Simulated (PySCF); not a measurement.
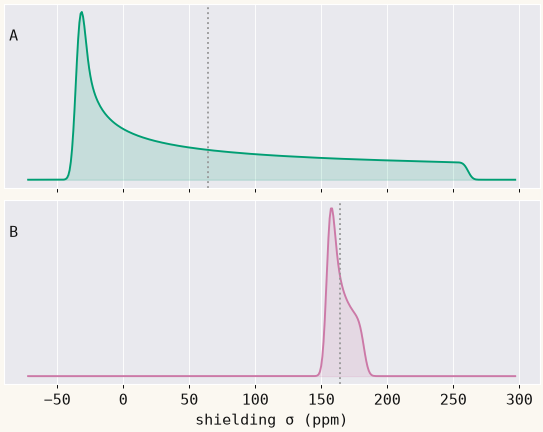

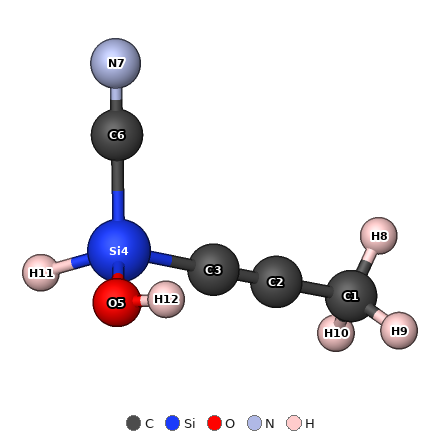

Static powder patterns (¹³C) from GIAO shielding tensors of C₄H₅NOSi, SMILES CC#C[Si@@H](O)C#N, WP04/pcSseg-1, PySCF, at a PBE0-D3(BJ)/def2-SVP geometry (no frequency check); absolute shielding, one fixed geometry of the isolated molecule without any motion, no dipolar terms. The dotted line is the isotropic value; skew is 3(σiso − σ22)/span.

Question: The panels belong to C1 and C2. Which is which?

Answer: panel A: C2, σ11, σ22, σ33 = −36, −32, 261 ppm, isotropic 64, span 298 ppm, skew 0.97; panel B: C1, σ11, σ22, σ33 = 155, 156, 182 ppm, isotropic 165, span 27 ppm, skew 0.97.

The WP04/pcSseg-1 NMR shielding run behind this (12 atoms in its input) needed 12 s (wall time) on one thread of Arm Neoverse V1, with a peak memory of 0.86 GiB. The host was shared with other jobs, which can slow a run.
